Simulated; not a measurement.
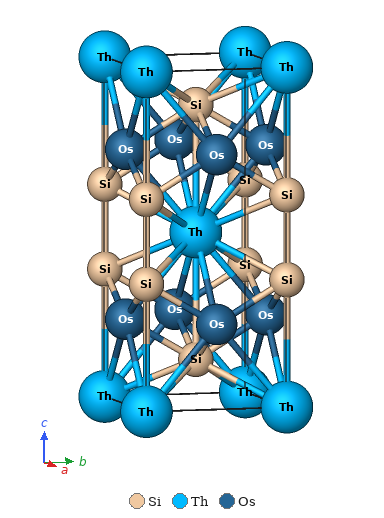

Ball-and-stick representation of a periodic structure, projected slightly off an axis. Lines trace the edges of the conventional unit cell. Cell: a = 4.20 Å, b = 4.20 Å, c = 9.79 Å, α = 90.00°, β = 90.00°, γ = 90.00°.

The picture shows a generated cell, made by putting these elements into a known structure type (the compound may or may not exist in this form); the geometry isn't optimised. It went into a calculation with the program.

Summary of the structure:

Its composition is ThSi$_{2}$Os$_{2}$. It takes space group I4/mmm (No. 139) on a body-centred tetragonal lattice. The structure is of the kind named ThCr₂Si₂ type. The cell has 10 atoms, namely 2 Th, 4 Si, 4 Os. Each Si atom is coordinated by five Th, four Os and one Si (about 3.2 to 3.7 Å to Th, 2.4 Å to Os, 2.4 Å to Si). Th bonds to ten Si and eight Os (about 3.2 to 3.7 Å to Si, 3.2 Å to Os). Not all metal-metal contacts are counted. The bonds build a three-dimensional framework.

Calculation details: unnamed code, DFT, PAW plane waves, PBEsol, spin-orbit; a kinetic-energy cutoff of 420 eV, k-points about 0.27 Å⁻¹ apart, Fermi-Dirac smearing of 0.016 eV, no moments seeded, so the run stays non-magnetic, spinor wavefunctions.

What does the calculation say: metal or gapped?

A metal: bands cross the Fermi level.

List the Bader charges.

Th +1.77 e; Si +0.38 e; Os -1.27 e.

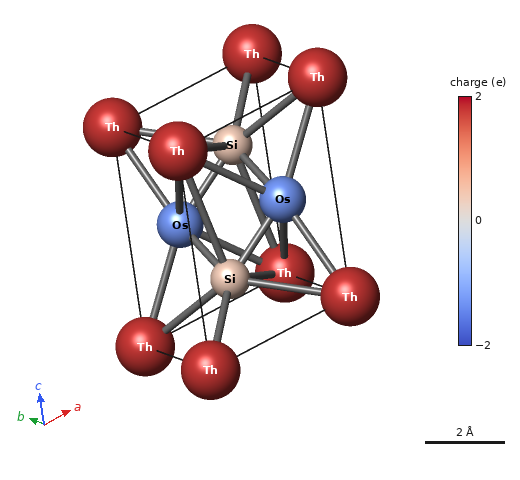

The atoms coloured by those charges. The run's cell of 5 atoms is drawn, so axes and origin can differ from the first picture.

Is this an equilibrium geometry for the method given?

No. The largest force is 0.81 eV/Å, on Si. The pressure is -3.5 GPa, so the cell would contract.

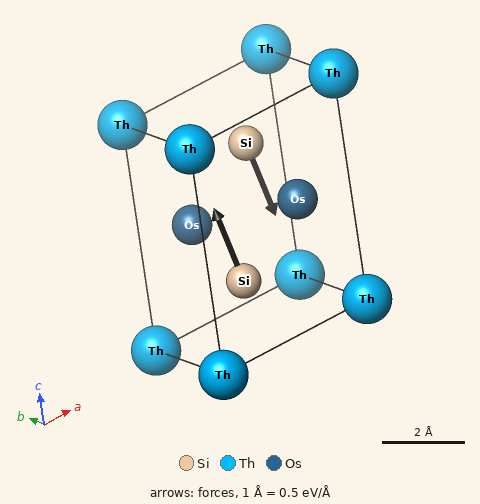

The forces as arrows. The run's cell of 5 atoms is drawn, so axes and origin can differ from the first picture.

Cost: the run behind this (5 atoms in its input) took 44 s of wall time on 2 threads (processor not recorded). The program was a development build.
